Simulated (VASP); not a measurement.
# A VASP study of ZrGeSe (PBEsol): structure first, properties next

Wanted: the relaxed cell of ZrGeSe and its properties. The steps: relaxing cell and atoms (PBEsol), density, ELF and potential (PBEsol), band structure (PBEsol), total and projected DOS (PBEsol), bands along the symmetry lines (PBEsol + SOC), volume scan with PBEsol, fit for PBEsol and vibrations at Γ (PBEsol). The start is a cell from a database of measured crystal structures.

Calculated with VASP 6.6.1; PBEsol; plane waves and PAW (Zr_sv, Ge_d, Se), in the first sound run; inputs show where later runs differ.

The database entry behind the starting cell differs from later determinations by our own check (about 0.4 % short), so it need not match the best structure at ambient conditions.

**1. Set-up**

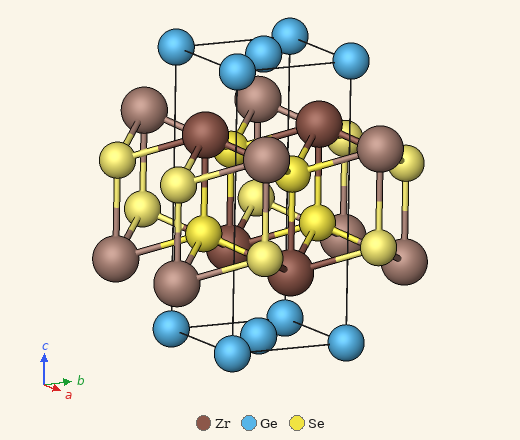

Start, viewed slightly off an axis; zirconium brown, germanium blue, selenium yellow. Some periodic images of atoms are drawn too.

**2. Relaxing cell and atoms (PBEsol)**

The start need not lie at this functional's minimum. ISIF = 3 frees volume, shape and positions, and EDIFFG sets the threshold on forces and stress at which the search stops. PBEsol restores the gradient expansion of exchange and is tuned for the cells of solids.

Input file INCAR:

```
SYSTEM = ZrGeSe
PREC = Accurate
ENCUT = 410
EDIFF = 1E-06
NELM = 100
ISMEAR = 0
SIGMA = 0.05
LREAL = .FALSE.
ALGO = Normal
GGA = PS
NBANDS = 39
LASPH = .TRUE.
LORBIT = 11
LWAVE = .FALSE.
LCHARG = .FALSE.
KPAR = 4
IBRION = 2
NSW = 60
ISIF = 3
EDIFFG = -0.01
```

Input file POSCAR:

```
ZrGeSe
1.0
    3.6900000000      0.0000000000      0.0000000000
    0.0000000000      3.6900000000      0.0000000000
    0.0000000000      0.0000000000      8.2400000000
Zr Ge Se
2 2 2
Direct
    0.0000000000      0.5000000000      0.2680000000
    0.5000000000      0.0000000000      0.7320000000
    0.0000000000      0.0000000000      0.0000000000
    0.5000000000      0.5000000000      0.0000000000
    0.0000000000      0.5000000000      0.6180000000
    0.5000000000      0.0000000000      0.3820000000
```

Input file KPOINTS:

```
Automatic mesh
0
Gamma
5 5 3
0 0 0
```

The projector-augmented-wave data sets are Zr_sv, Ge_d and Se (PBE family, release 64).

Started as:

```
> mpirun -np 4 vasp_std
```

The program printed:

```text
[banner, memory and clock lines left out]
running    4 mpi-ranks, on    1 nodes
 distrk:  each k-point on    1 cores,    4 groups
 distr:  one band on    1 cores,    1 groups

 POSCAR found type information on POSCAR ZrGeSe
 POSCAR found :  3 types and       6 ions
|                                                                             |
|               ----> ADVICE to this user running VASP <----                  |
|                                                                             |
|     You enforced a specific xc type in the INCAR file but a different       |
|     [... a line on the potential file left out ...]
|     I HOPE YOU KNOW WHAT YOU ARE DOING!                                     |
|                                                                             |

 LDA part: xc-table for (Slater+PW92), standard interpolation
 POSCAR, INCAR and KPOINTS ok, starting setup
 FFT: planning ... GRIDC
 FFT: planning ... GRID_SOFT
 FFT: planning ... GRID
 WAVECAR not read
 entering main loop
       N       E                     dE             d eps       ncg     rms          rms(c)
DAV:   1     0.686101497827E+03    0.68610E+03   -0.26370E+04  1167   0.292E+03
DAV:   2     0.738645601455E+02   -0.61224E+03   -0.58962E+03   976   0.821E+02
DAV:   3    -0.355366982546E+02   -0.10940E+03   -0.10619E+03  1224   0.198E+02
DAV:   4    -0.444949788315E+02   -0.89583E+01   -0.88785E+01  1424   0.566E+01
DAV:   5    -0.450270971629E+02   -0.53212E+00   -0.53140E+00  1417   0.119E+01    0.197E+01
DAV:   6    -0.425231989209E+02    0.25039E+01   -0.86912E+00  1514   0.279E+01    0.768E+00
DAV:   7    -0.425118349209E+02    0.11364E-01   -0.10458E+00  1329   0.690E+00    0.335E+00
DAV:   8    -0.424973982190E+02    0.14437E-01   -0.92197E-02  1369   0.209E+00    0.414E-01
DAV:   9    -0.424965953461E+02    0.80287E-03   -0.94875E-03  1392   0.922E-01    0.187E-01
DAV:  10    -0.424966087199E+02   -0.13374E-04   -0.11262E-03  1250   0.285E-01    0.469E-02
DAV:  11    -0.424966036299E+02    0.50899E-05   -0.11978E-04  1393   0.993E-02    0.168E-02
DAV:  12    -0.424966047479E+02   -0.11180E-05   -0.14310E-05  1434   0.340E-02    0.602E-03
DAV:  13    -0.424966038384E+02    0.90951E-06   -0.12208E-06   713   0.869E-03
   1 F= -.42496604E+02 E0= -.42495195E+02  d E =-.424966E+02
 curvature:   0.00 expect dE= 0.000E+00 dE for cont linesearch  0.000E+00
 trial: gam= 0.00000 g(F)=  0.133E-01 g(S)=  0.510E-03 ort = 0.000E+00 (trialstep = 0.100E+01)
 search vector abs. value=  0.138E-01
 bond charge predicted
       N       E                     dE             d eps       ncg     rms          rms(c)
DAV:   1    -0.425005896476E+02   -0.39849E-02   -0.26164E+00   936   0.104E+01    0.569E-01
DAV:   2    -0.425057541571E+02   -0.51645E-02   -0.10423E-01  1083   0.218E+00    0.248E-01
DAV:   3    -0.425047525620E+02    0.10016E-02   -0.45647E-03  1315   0.465E-01    0.103E-01
DAV:   4    -0.425046087269E+02    0.14384E-03   -0.74844E-04  1353   0.151E-01    0.616E-02
DAV:   5    -0.425046060845E+02    0.26423E-05   -0.10949E-04  1554   0.509E-02    0.289E-02
DAV:   6    -0.425046074432E+02   -0.13587E-05   -0.17182E-05  1338   0.233E-02    0.910E-03
DAV:   7    -0.425046092016E+02   -0.17584E-05   -0.30704E-06   986   0.112E-02    0.220E-03
DAV:   8    -0.425046091991E+02    0.24484E-08   -0.24386E-07   692   0.490E-03
   2 F= -.42504609E+02 E0= -.42503190E+02  d E =-.800536E-02
[...]
3 F= -.42504775E+02 E0= -.42503345E+02  d E =-.817157E-02
[...]
4 F= -.42506264E+02 E0= -.42504783E+02  d E =-.148834E-02
[...]
5 F= -.42506268E+02 E0= -.42504794E+02  d E =-.149258E-02
[...]
6 F= -.42506640E+02 E0= -.42505133E+02  d E =-.372016E-03
[...]
7 F= -.42506652E+02 E0= -.42505150E+02  d E =-.383581E-03
 curvature:  -0.53 expect dE=-0.198E-04 dE for cont linesearch -0.219E-08
 trial: gam= 0.07639 g(F)=  0.265E-04 g(S)=  0.111E-04 ort =-0.207E-05 (trialstep = 0.993E+00)
 search vector abs. value=  0.433E-04
 bond charge predicted
       N       E                     dE             d eps       ncg     rms          rms(c)
DAV:   1    -0.425066854351E+02   -0.33157E-04   -0.25495E-03   985   0.309E-01    0.297E-02
DAV:   2    -0.425066846388E+02    0.79629E-06   -0.13048E-04  1120   0.701E-02    0.133E-02
DAV:   3    -0.425066817907E+02    0.28481E-05   -0.10045E-05  1388   0.239E-02    0.597E-03
DAV:   4    -0.425066809523E+02    0.83846E-06   -0.87183E-07   618   0.677E-03
   8 F= -.42506681E+02 E0= -.42505170E+02  d E =-.293798E-04
 trial-energy change:   -0.000029  1 .order   -0.000028   -0.000037   -0.000018
 step:   1.9578(harm=  1.9578)  dis= 0.00188  next Energy=   -42.506688 (dE=-0.366E-04)
 reached required accuracy - stopping structural energy minimisation
```

Elapsed: 25 s, on 4 MPI ranks of Intel Xeon 6975P-C (Granite Rapids), shared host; peak memory 0.77 GiB.

The logs omit lines about the potential files and the build; timing stands in the text.

Parts of OUTCAR (step 2):

```text
ion  position               nearest neighbor table
   1  0.000  0.500  0.268-   6 2.77   6 2.77   6 2.77   6 2.77   4 2.88   4 2.88   3 2.88   3 2.88
                             5 2.88
   2  0.500  0.000  0.732-   5 2.77   5 2.77   5 2.77   5 2.77   4 2.88   3 2.88   3 2.88   4 2.88
                             6 2.88
   3  0.000  0.000  0.000-   4 2.61   4 2.61   4 2.61   4 2.61   2 2.88   2 2.88   1 2.88   1 2.88

  LATTYP: Found a simple tetragonal cell.
 ALAT       =     3.6900000000
 C/A-ratio  =     2.2330623306

 Subroutine GETGRP returns: Found 16 space group operations
 (whereof  8 operations were pure point group operations)

The static configuration has the point symmetry D_2d.
 The point group associated with its full space group is D_4h.

 Found     12 irreducible k-points:

   k-points           NKPTS =     12   k-points in BZ     NKDIM =     12   number of bands    NBANDS=     39

   dimension x,y,z NGX =    24 NGY =   24 NGZ =   54
   dimension x,y,z NGXF=    48 NGYF=   48 NGZF=  108

   ENCUT  =  410.0 eV  30.13 Ry    5.49 a.u.   6.09  6.09 13.60*2*pi/ulx,y,z

   NELECT =      64.0000    total number of electrons

 k-points in reciprocal lattice and weights: Automatic mesh
   0.00000000  0.00000000  0.00000000       0.013
   0.20000000  0.00000000  0.00000000       0.053
   0.40000000  0.00000000  0.00000000       0.053
   0.20000000  0.20000000  0.00000000       0.053
   0.40000000  0.20000000  0.00000000       0.107
   0.40000000  0.40000000  0.00000000       0.053
   0.00000000  0.00000000  0.33333333       0.027
   0.20000000  0.00000000  0.33333333       0.107
   0.40000000  0.00000000  0.33333333       0.107
   0.20000000  0.20000000  0.33333333       0.107
   0.40000000  0.20000000  0.33333333       0.213
   0.40000000  0.40000000  0.33333333       0.107

 average (electrostatic) potential at core
       1 -75.5609       2 -75.5609       3 -70.1532       4 -70.1532       5 -50.2307
       6 -50.2307

 E-fermi :   8.7887

 k-point     1 :       0.0000    0.0000    0.0000
  band No.  band energies     occupation
    ...
     29       6.4444      2.00000
     30       6.9698      2.00000
     31       6.9698      2.00000
     32       7.8241      2.00000
     33       8.3549      2.00000
     34       8.8881      0.00490
     35       9.7984      0.00000
     36       9.9441      0.00000
     37       9.9795      0.00000
     38       9.9795      0.00000
    ...

 k-point     2 :       0.2000    0.0000    0.0000
  band No.  band energies     occupation
    ...
     28       6.2258      2.00000
     29       6.2998      2.00000
     30       7.0282      2.00000
     31       7.2961      2.00000
     32       7.8238      2.00000
     33       9.2174      0.00000
     34       9.3503      0.00000
     35       9.3548      0.00000
     36       9.9840      0.00000
     37      10.1709      0.00000
    ...

 k-point     3 :       0.4000    0.0000    0.0000
  band No.  band energies     occupation
    ...
     29       6.8647      2.00000
     30       7.0507      2.00000
     31       7.3513      2.00000
     32       8.6488      1.99992
     33       8.7916      0.93476
     34       9.6137      0.00000
     35      10.2223      0.00000
     36      10.5828      0.00000
     37      10.8488      0.00000
     38      11.0850      0.00000
    ...

  Total        0.0011733      0.0011733     -0.0276926      0.0000000      0.0000000      0.0000000
  in kB        0.0167652      0.0167652     -0.3956858      0.0000000      0.0000000      0.0000000
  external PRESSURE =      -0.1207185 kB  Pullay stress =       0.0000000 kB

  energy-cutoff  :      410.00
  volume of cell :      112.13
      direct lattice vectors                 reciprocal lattice vectors
     3.683566914  0.000000000  0.000000000     0.271475997  0.000000000  0.000000000
     0.000000000  3.683566914 -0.000000000    -0.000000000  0.271475997 -0.000000000
    -0.000000000  0.000000000  8.263932255    -0.000000000  0.000000000  0.121007768

 POSITION                                       TOTAL-FORCE (eV/Angst)
 -----------------------------------------------------------------------------------
      3.68357      1.84178      2.18718         0.000000     -0.000000     -0.001901
      1.84178      3.68357      6.07675        -0.000000      0.000000      0.001901
     -0.00000      0.00000      8.26393         0.000000      0.000000      0.000000
      1.84178      1.84178      8.26393        -0.000000      0.000000      0.000000
     -0.00000      1.84178      5.11311        -0.000000      0.000000      0.008849
      1.84178      0.00000      3.15082         0.000000     -0.000000     -0.008849
 -----------------------------------------------------------------------------------
    total drift:                                0.000000     -0.000000      0.000000

  FREE ENERGIE OF THE ION-ELECTRON SYSTEM (eV)
  ---------------------------------------------------
  free  energy   TOTEN  =       -42.5066809523 eV

  energy  without entropy=      -42.5036582817  energy(sigma->0) =      -42.50516962

 reached required accuracy - stopping structural energy minimisation

 total charge
# of ion       s       p       d       tot
------------------------------------------
    1        2.146   5.978   1.642   9.766
    2        2.146   5.978   1.642   9.766
    3        1.140   1.274  10.044  12.458
    4        1.140   1.274  10.044  12.458
    5        1.448   2.412   0.046   3.906
    6        1.448   2.412   0.046   3.906
--------------------------------------------------
tot          9.468  19.328  23.463  52.259

[... 3 further parts left out ...]
```

The k-mesh is coarse for a metal. The PAW data sets were made with PBE, which is usual practice but a small mismatch for other functionals. The run keeps the 16 symmetry operations of its start, so it cannot find a distortion of lower symmetry.

The steps of the relaxation:

| step | energy less that of the first step (eV) | largest force (eV/Å) | pressure (GPa) | volume (Å³) |
| --- | --- | --- | --- | --- |
| 1 | 0.0000 | 0.3709 | -0.17 | 112.20 |
| 2 | -0.0080 | 0.0796 | 0.22 | 111.87 |
| 3 | -0.0082 | 0.0480 | 0.32 | 111.81 |
| 4 | -0.0097 | 0.0386 | -0.25 | 112.35 |
| 5 | -0.0097 | 0.0388 | -0.19 | 112.32 |
| 6 | -0.0100 | 0.0126 | 0.07 | 112.08 |
| 7 | -0.0100 | 0.0161 | 0.02 | 112.11 |
| 8 | -0.0101 | 0.0088 | -0.01 | 112.13 |

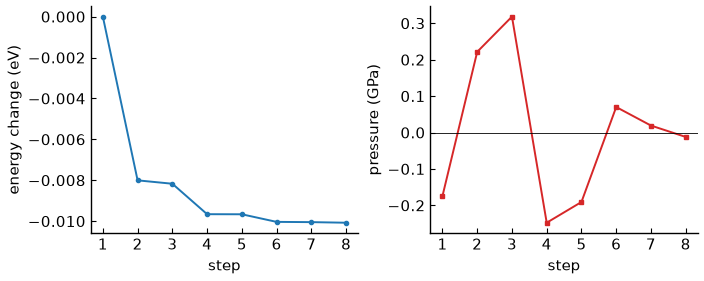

Energy and pressure along the relaxation.

```csv
"conventional cell, symmetrised",before,after,change
a (Å),3.690,3.684,-0.2 %
b (Å),3.690,3.684,-0.2 %
c (Å),8.240,8.264,+0.3 %
volume (Å³/atom),18.70,18.69,-0.1 %
```

The atoms that moved most (Å, as changes of fractional coordinates times the final cell):

```csv
atom,dx,dy,dz,length
Zr1,0.000,0.000,-0.028,0.028
Zr2,0.000,0.000,0.028,0.028
Se5,0.000,0.000,0.006,0.006
Se6,0.000,0.000,-0.006,0.006
```

The relaxed structure:

```xyz
6
Lattice="3.6836 0.0000 0.0000 0.0000 3.6836 0.0000 0.0000 0.0000 8.2639" Properties=species:S:1:pos:R:3 pbc="T T T"
Zr    0.0000    1.8418    2.1872
Zr    1.8418    0.0000    6.0768
Ge    0.0000    0.0000    0.0000
Ge    1.8418    1.8418    0.0000
Se    0.0000    1.8418    5.1131
Se    1.8418    0.0000    3.1508
```

Numbers from this step:

* electrons: 64
* bands: 39
* irreducible k-points: 12
* symmetry operations: 16
* free energy (TOTEN): -42.51 eV
* energy at zero smearing: -42.51 eV
* Fermi energy: 8.789 eV
* pressure: -0.01207 GPa
* metallic: yes
* SCF cycles over all ionic steps: 53

It ends with a largest force of 0.009 eV/Å and a pressure of -0.01 GPa. The volume lies -0.1 % from that of the database's start, which holds the thermal and zero-point expansion of its experiment.

(Part 1 of 7 ends here.)

[Lines on the potential files, build, host, timing and source positions are cut from VASP's logs without a mark.]

[Logs are printed without paths, hosts, clocks, repeated set-up lines and the standing remarks that a program may print on its own settings, such as how far it seeks lower states.]

[Hosts, paths, dates, database ids (printed as entryN), source tags and the programs' standing remarks are cut or masked in the printed files.]

[A measured line is paired with the nearest computed mode of its activity, which favours agreement.]

[In band tables of VASP the shares of atoms and orbitals are scaled to a sum of 1 inside the atoms' spheres.]
